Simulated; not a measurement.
## Run report: CuI, dielectric-response calculation

The run: dielectric-response calculation of CuI (2 atoms in the cell). Method and program: DFT, r2SCAN, plane waves, PAW, no spin polarisation.

The structure was built on a prototype by a generator. The geometry comes from this level: r2SCAN.

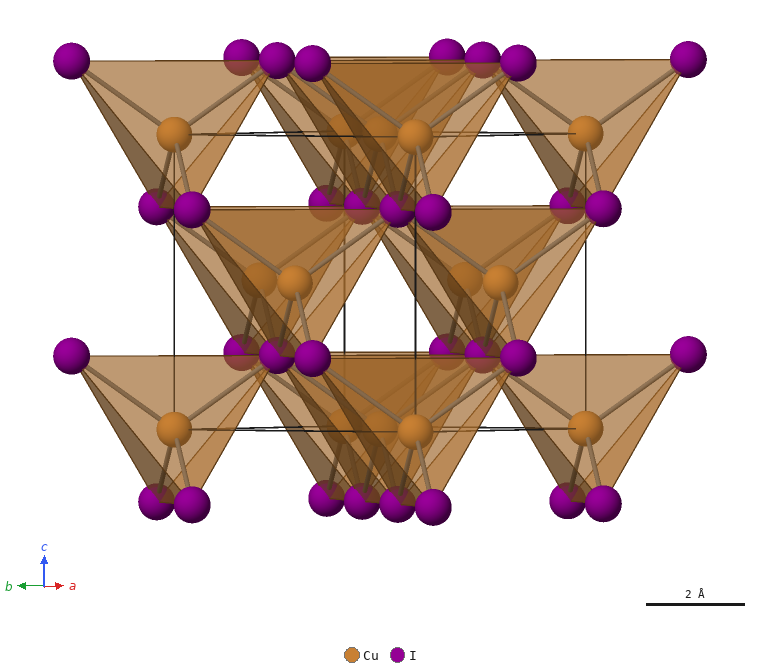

The structure (polyhedral view of the cell 4 times as large as that of the calculation, set on its symmetry axes, seen at an oblique angle; polyhedra are completed across the faces of the cell).

Summary

| quantity | value |
| --- | --- |
| outcome | converged |
| space group (tolerance 0.01 Å) | F-43m (216) |
| electrons treated | 36 |
| free energy | −14159.6441 eV |
| Fermi energy | 8.253 eV |
| gap on the k-point mesh | 1.67 eV |
| ε∞ (xx, yy, zz) | 5.70, 5.70, 5.70 |
| Born charges (mean of the diagonal) | Cu1 (1.04 e); I2 (−1.04 e) |
| hardware | 4 threads of Arm Neoverse V1, 24 GiB of memory available, shared host |
| wall time | 37 s (CPU time 2.3 min) |
| peak memory | 0.93 GiB |

Input file
```yaml
crystal:
  lattice:
    - [0.0, 3.012028947, 3.012028947]
    - [3.012028947, 0.0, 3.012028947]
    - [3.012028947, 3.012028947, 0.0]
  atoms:
    - { symbol: Cu, position: [0.0, 0.0, 0.0] }
    - { symbol: I, position: [0.25, 0.25, 0.25] }
kpoints:
  mp_grid: { grid: [6, 6, 6] }
hamiltonian:
  xc: r2scan
scf:
  occupations: { method: fixed }
dielectric: {}
```

Command:
```bash
dft run input.yaml --threads 4 --pin off --max-ram 7372MiB --backend cpu --events-out ev --progress --plain --runs-dir out
```

Log
```
Engine: dft, aarch64-unknown-linux-gnu
Pseudopotentials: kind: paw
Pseudopotential: Cu, paw, valence charge 19, recommended cutoff 500 eV (meta_gga), Cu.paw
Pseudopotential: I, paw, valence charge 17, recommended cutoff 500 eV (meta_gga), I.paw
Functional definition: r2SCAN
  parameter k0 = 0.174
  parameter k1 = 0.065
  parameter a1 = 4.9479
  exchange = r2scan_x(k0 = k0, k1 = k1, a1 = a1)
  correlation = r2scan_c
Crystal: 2 atoms, lattice volume = 54.652 Å³
Basis set: ecut = 500 eV, 1411 PW (Γ), exchange–correlation on 128×128×128 points (64 copies of the dense FFT grid, shifted against one another)
Bands: 22, of which v1, the nominal top of the filled ones, is band 18 counted from 1 (17 counted from 0)
Symmetry: 24 space group operations
k-points: 46 of 216 (irreducible under 4 space group operations, time reversal used)
Non-local potential: Cu, projectors of the file, l = 0: 3, l = 1: 2, l = 2: 3, l = 3: 1
Non-local potential: I, projectors of the file, l = 0: 2, l = 1: 2, l = 2: 2, l = 3: 2
PAW form: soft (Blöchl's): semilocal exchange-correlation on the pseudo side does not see the compensation charge
PAW frozen core: Cu, regenerated for the run's functional (the file was generated under x = pbe(κ = 0.804, μ = 0.2195149727645171), c = pbe(β = 0.06672455060314922))
PAW frozen core: I, regenerated for the run's functional (the file was generated under x = pbe(κ = 0.804, μ = 0.2195149727645171), c = pbe(β = 0.06672455060314922))
PAW one-centre angular grid: Cu, 590 points (default); XC on 160 Gauss nodes
PAW one-centre angular grid: I, 590 points (default); XC on 160 Gauss nodes
Initial density: superposition of atomic densities (neutral atoms: chi_scale 0, normalization atom), corrected by the library's trained network
Initial wavefunctions: pseudopotential atomic-orbital guess
Functional: x = r2scan, c = r2scan; τ floored in thin density (d = 2e-4 eV/Å³)
SCF iter   1: F=—  HF=-14159.671293 eV  |F-HF|=—  |Δ(HF+E_count)|=         —  Δρ=2.37e-2  dr2=1.81e-1  dr2_τ=1.08e-3  ethr=1.77e-3  ⟨swp⟩=5.0  Hψ=4130  notcnv=0  defer=86
preconditioner: auto → none  [insulator: Δε(μ)=1.873 eV  Ē_g=9.745 eV  n_scr=14 (ndim 8)  ℏωp=21.3 eV  f_vac=0.177  ε∞_Penn≈5.8]
SCF iter   2: F=—  HF=-14159.715399 eV  |F-HF|=—  |Δ(HF+E_count)|=   4.41e-2  Δρ=2.77e-2  dr2=2.79e-1  dr2_τ=1.59e-3  ethr=5.03e-4  ⟨swp⟩=3.0  Hψ=2427  notcnv=0  defer=86
SCF iter   3: F=—  HF=-14159.645407 eV  |F-HF|=—  |Δ(HF+E_count)|=   7.00e-2  Δρ=2.57e-3  dr2=3.61e-3  dr2_τ=5.68e-5  ethr=5.03e-4  ⟨swp⟩=2.0  Hψ=1679  notcnv=0  defer=86
SCF iter   4: F=—  HF=-14159.644411 eV  |F-HF|=—  |Δ(HF+E_count)|=   9.96e-4  Δρ=2.17e-3  dr2=1.69e-3  dr2_τ=4.03e-6  ethr=1.00e-5  ⟨swp⟩=3.0  Hψ=1644  notcnv=0  defer=86
SCF iter   5: F=—  HF=-14159.644090 eV  |F-HF|=—  |Δ(HF+E_count)|=   3.22e-4  Δρ=7.28e-4  dr2=1.97e-4  dr2_τ=3.92e-7  ethr=4.69e-6  ⟨swp⟩=2.0  Hψ=1324  notcnv=0  defer=86
SCF iter   6: F=—  HF=-14159.644050 eV  |F-HF|=—  |Δ(HF+E_count)|=   4.00e-5  Δρ=2.91e-5  dr2=4.94e-7  dr2_τ=3.23e-8  ethr=5.47e-7  ⟨swp⟩=2.0  Hψ=1262  notcnv=0  defer=84
SCF iter   7: F=—  HF=-14159.644054 eV  |F-HF|=—  |Δ(HF+E_count)|=   4.10e-6  Δρ=5.24e-6  dr2=1.52e-8  dr2_τ=2.93e-10  ethr=1.37e-9  ⟨swp⟩=2.2  Hψ=1695  notcnv=0  defer=79
SCF iter   8: F=—  HF=-14159.644054 eV  |F-HF|=—  |Δ(HF+E_count)|=   3.28e-9  Δρ=6.35e-7  dr2=1.29e-10  dr2_τ=4.19e-12  ethr=4.23e-11  ⟨swp⟩=2.0  Hψ=1663  notcnv=0  defer=79
SCF iter   9: F=-14159.644054 eV  HF=-14159.644054 eV  |F-HF|=5.46e-12  |Δ(HF+E_count)|=  3.82e-11  Δρ=1.07e-7  dr2=3.30e-12  dr2_τ=2.42e-13  ethr=1.00e-12  ⟨swp⟩=6.0  Hψ=3991  notcnv=0
SCF 1 converged in 9 iterations: F = -14159.644054 eV  dr2 = 3.30e-12
  greatest PAW one-centre occupation: 1.000 electrons in one spin orbital (limit 2), on the Cu atom at site 0 (counted from 0), in its partial waves of l = 0
NSCF: frozen V_eff on 2 k-points
DFPT response loops at Γ: preconditioner auto → none (the input reference at scf.mixing.eps_inf says where Resta's filter doesn't serve); β = 0.50; Broyden in place of MSR1
── the response to a field inside a basis, on 6×6×6 k-points: an SCF that follows is theirs, and a resumed run solves both again ──
Bands: 19, of which v1, the nominal top of the filled ones, is band 18 counted from 1 (17 counted from 0)
k-points: 28 of 216 (irreducible under 6 space group operations, time reversal used)
Initial density: handed on by an earlier stage of this run
Initial wavefunctions: pseudopotential atomic-orbital guess (no wavefunctions were taken with the density)
Eigensolver: Dense (28 Hₖ)
SCF iter   1: F=—  HF=-14159.643349 eV  |F-HF|=—  |Δ(HF+E_count)|=         —  Δρ=1.52e-4  dr2=6.51e-6  dr2_τ=2.22e-6  ethr=1.00e-1
preconditioner: auto → none  [insulator: Δε(μ)=2.091 eV  Ē_g=7.457 eV  n_scr=14 (ndim 8)  ℏωp=21.3 eV  f_vac=0.177  ε∞_Penn≈9.2]
SCF iter   2: F=—  HF=-14159.643349 eV  |F-HF|=—  |Δ(HF+E_count)|=   3.40e-7  Δρ=7.78e-5  dr2=1.37e-6  dr2_τ=1.46e-7  ethr=1.81e-8
SCF iter   3: F=—  HF=-14159.643349 eV  |F-HF|=—  |Δ(HF+E_count)|=   3.74e-7  Δρ=4.28e-5  dr2=7.75e-7  dr2_τ=4.97e-9  ethr=3.80e-9
SCF iter   4: F=—  HF=-14159.643349 eV  |F-HF|=—  |Δ(HF+E_count)|=   1.16e-7  Δρ=2.32e-5  dr2=1.55e-7  dr2_τ=1.90e-9  ethr=2.15e-9
SCF iter   5: F=-14159.643349 eV  HF=-14159.643349 eV  |F-HF|=2.54e-9  |Δ(HF+E_count)|=   8.18e-8  Δρ=5.73e-6  dr2=7.77e-9  dr2_τ=6.35e-10  ethr=4.31e-10
SCF 1 converged in 5 iterations: F = -14159.643349 eV  dr2 = 7.77e-9
DFPT response loops at Γ: mixed as the last ones told, above
SCF converged after 9 iterations
Free energy (F): -14159.644054 eV
Harris-Foulkes:  -14159.644054 eV  (|F-HF|=5.46e-12)
Internal energy: -14159.644054 eV  (E = F + TS)
E sigma→0 (E₀):  -14159.644054 eV
Fermi energy:    8.252804 eV
--- Per-component energies (eV) ---
  E_band       = -898.850450
  E_kinetic    = 489.177707
  E_local      = -7590.394062  (includes V_loc(G=0)·N_el)
  E_nonlocal   = 321.091640
  E_hartree    = 3535.392793
  E_xc         = -202.063224
  E_vxc        = -260.129271  (∫ρ·V_xc dr)
  E_paw        = -6531.635436  (= ΣΔE_a)
  E_vpaw       = -945.947406  (= ΣTr[D̂ρ^β])
  E_aug_tail   = 0.000131  (compensation charges beyond the density's cutoff)
  E_vtau       = 16.565126  (kinetic-family band-sum trace: ∫τ·v_τ [+ j·A + Jᵃ·Aᵃ] dr)
  E_ewald      = -4180.985548
  E_core_change = -0.228055  (= ΣΔE_core)
  E_smearing   = -0.000000  (= −TS)
  E_closure    = 0.000000  (closes the sum)
  Σ components = -14159.644054   (vs F -14159.644054, Δ=0.00e0)
--- Band table (eV; the first three rows and the last of 46) ---
  k-point 0: bands = ["-107.0330", "-62.9046", "-62.9046", "-62.9046", "-38.5401", "-38.5401", "-38.5401", "-38.5317", "-38.5317", "-6.3810", "4.3618", "4.3618", "4.3618", "6.3384", "6.3384", "8.2528", "8.2528", "8.2528", "9.9192", "13.4926", "13.4926", "13.4926"]
  k-point 1: bands = ["-107.0330", "-62.9046", "-62.9046", "-62.9046", "-38.5400", "-38.5400", "-38.5400", "-38.5317", "-38.5317", "-6.2431", "3.8470", "4.3707", "4.3707", "6.3292", "6.3292", "7.3929", "8.0506", "8.0506", "10.8077", "13.5013", "13.8579", "13.8579"]
  k-point 2: bands = ["-107.0330", "-62.9046", "-62.9046", "-62.9046", "-38.5400", "-38.5398", "-38.5398", "-38.5316", "-38.5316", "-5.9392", "2.8274", "4.3815", "4.3815", "6.3407", "6.3407", "6.6490", "7.6873", "7.6873", "10.9287", "14.0966", "14.0966", "15.1360"]
  k-point 45: bands = ["-107.0330", "-62.9046", "-62.9046", "-62.9046", "-38.5400", "-38.5398", "-38.5394", "-38.5317", "-38.5315", "-5.6123", "2.7647", "3.5319", "4.2576", "6.2350", "6.3376", "6.4841", "6.7195", "7.0696", "12.6363", "13.1881", "14.6720", "16.2281"]
--- Dielectric response (ions clamped): 3 representative field directions + reference, inside a basis on a mesh of 216 k-points (Σ response iterations 18) ---
  ε∞ (high-frequency dielectric tensor):
        5.696145     0.000000     0.000000
        0.000000     5.696145     0.000000
        0.000000     0.000000     5.696145
  Born effective charges Z* (e; rows j = field, columns β = displacement):
    site 0:
         1.03701   -0.00000    0.00000
        -0.00000    1.03701    0.00000
        -0.00000    0.00000    1.03701
    site 1:
        -1.03701    0.00000   -0.00000
         0.00000   -1.03701   -0.00000
         0.00000   -0.00000   -1.03701
  Z* charge neutrality: 6.384e-4 e pre-enforcement
  solved inside a basis spanned on kpoints, on 6×6×6 k-points, its susceptibility summed on 10×10×10: ε∞ is read to err by 1.5e-2, Z* by 2.0e-2 e (field_mesh: kpoints solves on kpoints); Z* is corrected for what the basis lacks
```
